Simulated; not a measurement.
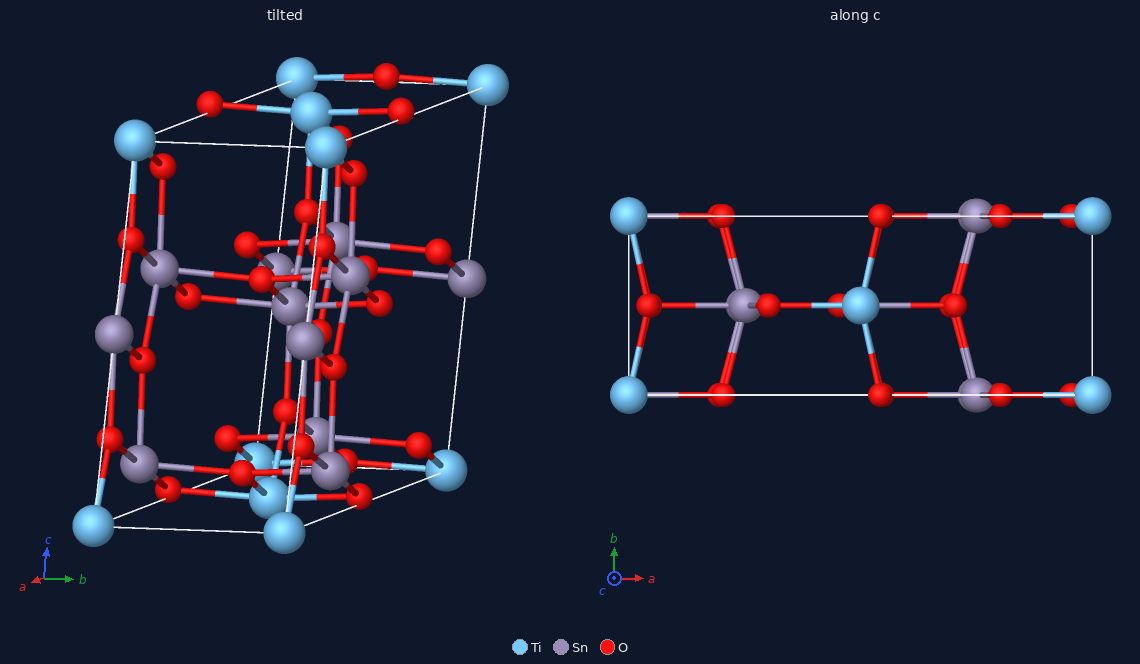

Drawn in the ball-and-stick manner and seen slightly off an axis and along the c axis. The lines enclose the conventional unit cell; boundary atoms appear with their images.

TiSn₃O₈, space group Cm (No. 8), a = 10.919 Å, b = 3.933 Å, c = 7.848 Å, α = 90.00°, β = 111.00°, γ = 90.00°. The structure was taken from a structure type filled with these elements by a generator (whether the compound takes this form wasn't checked). Earlier steps of the study, as a rule a relaxation of our own, may have changed the cell and positions, so they can lie some per cent off the listed ones. A calculation with the program used it as input.

This one geometry was computed with an electronic-structure code (DFT, plane waves, PAW) at five levels of theory: PBE with spin-orbit coupling, HSE06, PBE0, PBE and r2SCAN. It was relaxed beforehand with r2SCAN.

Q: Which level gives the highest pressure at this volume, and what does that say about its equilibrium volume?

A: Highest: PBE with spin-orbit coupling (6.3 GPa) and PBE (6.3 GPa), which points to the largest equilibrium volume. Lowest, with the smallest volume: HSE06 (-1.6 GPa) and PBE0 (-1.7 GPa). Levels within 0.5 GPa of each other can't be told apart.

Q: How does the band gap change with the level of theory?

A: PBE with spin-orbit coupling: a gap of 2.52 eV, indirect; PBE: a gap of 2.53 eV, indirect; r2SCAN: a gap of 3.11 eV, indirect; HSE06: a gap of 4.16 eV, indirect; PBE0: a gap of 4.90 eV, indirect.

Q: Collect the results in a table.

A:
| level | cutoff (eV) | k-mesh of the run's cell | gap (eV) | pressure (GPa) |
| --- | --- | --- | --- | --- |
| PBE with spin-orbit coupling | 420 | 8×8×4 | 2.52 | 6.3 |
| HSE06 | 420 | 4×4×2 | 4.16 | -1.6 |
| PBE0 | 420 | 4×4×2 | 4.90 | -1.7 |
| PBE | 420 | 8×8×4 | 2.53 | 6.3 |
| r2SCAN | 500 | 8×8×4 | 3.11 | 0.0 |

Gaps are taken on the k-mesh, the band path or extra points of each run.

Cost: 5 timed runs behind this (inputs of 12 atoms) took 7.3 to 65 s of wall time each (median 18 s), on one NVIDIA H100 GPU, with 2 threads of AMD EPYC 7R13 (Zen 3). Among them: PBE band structure, 7.3 s; r2SCAN single point, 18 s; HSE06 single point, 55 s; PBE0 single point, 65 s. The times give a sense of scale, and aren't a controlled comparison. The hosts were shared with other jobs. The program was a development build.
